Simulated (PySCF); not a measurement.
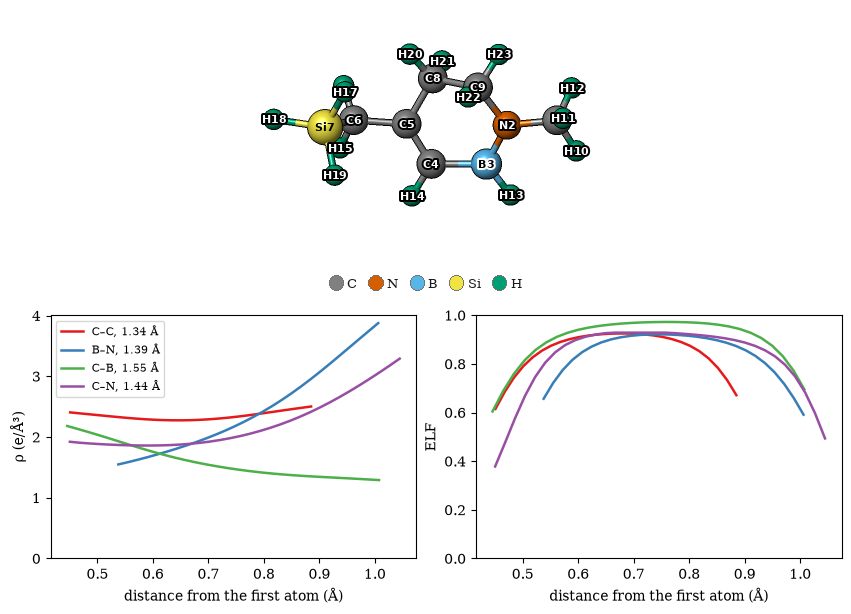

The picture shows: C₆H₁₄BNSi. Electron density and electron localisation function along straight lines between neighbouring atoms. The curves leave out the atomic cores. The structure is drawn too.

Geometry: GFN2-xTB.

The calculation used PBE0/pcSseg-1, SCF density, gas phase, non-relativistic (PySCF).

```xyz
23

C    -3.1930    1.0228    0.1966
N    -1.8502    0.6150   -0.1298
B    -1.1349    1.0390   -1.2404
C     0.3363    0.5641   -1.3475
C     0.7832   -0.4437   -0.5934
C     2.1770   -0.9736   -0.6273
Si    3.2346   -0.1492    0.7318
C    -0.1663   -1.1337    0.3509
C    -1.2210   -0.1819    0.9091
H    -3.5766    1.6714   -0.5865
H    -3.2142    1.5685    1.1468
H    -3.8552    0.1545    0.2896
H    -1.6531    1.7268   -2.0375
H     1.0274    1.0211   -2.0465
H     2.6321   -0.7717   -1.5979
H     2.1726   -2.0559   -0.4830
H     2.6056   -0.3501    2.0406
H     4.5602   -0.7740    0.7368
H     3.3500    1.2825    0.4578
H     0.3815   -1.5813    1.1828
H    -0.6606   -1.9468   -0.1935
H    -0.7524    0.4889    1.6465
H    -1.9879   -0.7655    1.4316
```

> Compare the contacts.

C–C (1.34 Å): the density is about 2.3 e/Å³ at the midpoint; the ELF peaks at about 0.95 between the atoms; a short, multiple covalent bond.
B–N (1.39 Å): ρ is about 2 e/Å³ halfway; the ELF peaks at about 0.90 between the atoms (a short, strongly polar bond).
C–B (1.55 Å): the density is about 1.4 e/Å³ at the midpoint; the ELF peaks at about 1 between the atoms (localised, covalent bonding).
C–N (1.44 Å): ρ is about 2 e/Å³ halfway; the ELF peaks at about 0.95 between the atoms (a shared electron pair).

The PBE0/pcSseg-1 NMR shielding run behind this (23 atoms in its input) needed 2 min of wall time on one thread of Arm Neoverse N1, with a peak memory of 1 GiB. The host was shared with other jobs, which can slow a run.
